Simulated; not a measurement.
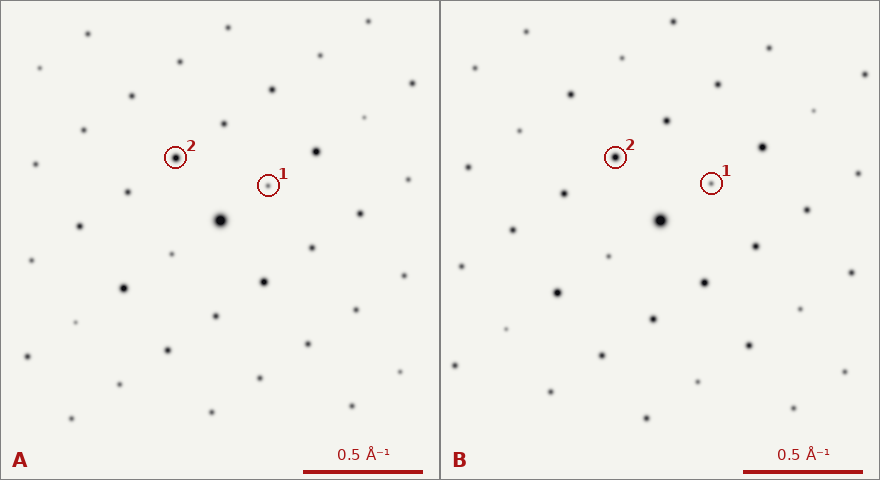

Kinematic electron diffraction patterns (300 kV, B = 0.5 Å², same scale) along [101] of the run's own cell, for the start and the end of one relaxation of VPbF3 with the program, DFT, PAW plane waves, r2scan+U. k mesh 8×8×7. The start is a generated model structure, and the relaxation ends in the nearest stationary point of its symmetry, not necessarily the ground state. Spot 1 is 0 -1 0 and spot 2 is 1 0 -1 in both.

Start structure:

```
Pb V F
1.0
     4.00308    0.00000    0.00000
     0.00000    4.00308    0.00000
     0.00000    0.00000    4.92168
Pb V F
1 1 3
Cartesian
  0.0000 0.0000 0.0000
  2.0015 2.0015 2.7896
  2.0015 2.0015 1.0345
  2.0015 0.0000 3.3905
  0.0000 2.0015 3.3905
```

> Which pattern belongs to the start structure, and which to the relaxed one?

A is the start: its cell gives d(1) = 4.003 Å, d(2) = 3.106 Å and an angle of 90.0°. B is the relaxed structure, with d(1) = 3.757 Å (-6.1 %), d(2) = 3.069 Å (-1.2 %) and 90.0°.

> Name reflections whose intensity changes strongly on relaxation.

2 1 -2 goes from 12 to 5 % of the strongest spot; 1 1 -1 goes from 22 to 47 % of the strongest spot; 2 0 -2 goes from 18 to 37 % of the strongest spot.

> What did the relaxation do to the structure and the energy?

The volume changed by -4.8 % to 15.02 Å³ an atom; with the mean shift removed, the atoms moved by up to 0.46 Å relative to the cell; the space group stayed P4mm (No. 99); the free energy fell by 180 meV an atom. Relaxed cell: a = 3.757 Å, b = 3.757 Å, c = 5.318 Å, α = 90.00°, β = 90.00°, γ = 90.00°.

Run time: the run behind this (5 atoms in its input) took 3 min of wall time on 2 threads of Intel Xeon 6975P-C (Granite Rapids), with a peak memory of 0.72 GiB. Command: `dft run input.yaml --threads 2 --pin off --max-ram 2560MiB --backend cpu --events-out ev --progress --plain --runs-dir out`. The host was shared, so the time is rough. The program was a development build.
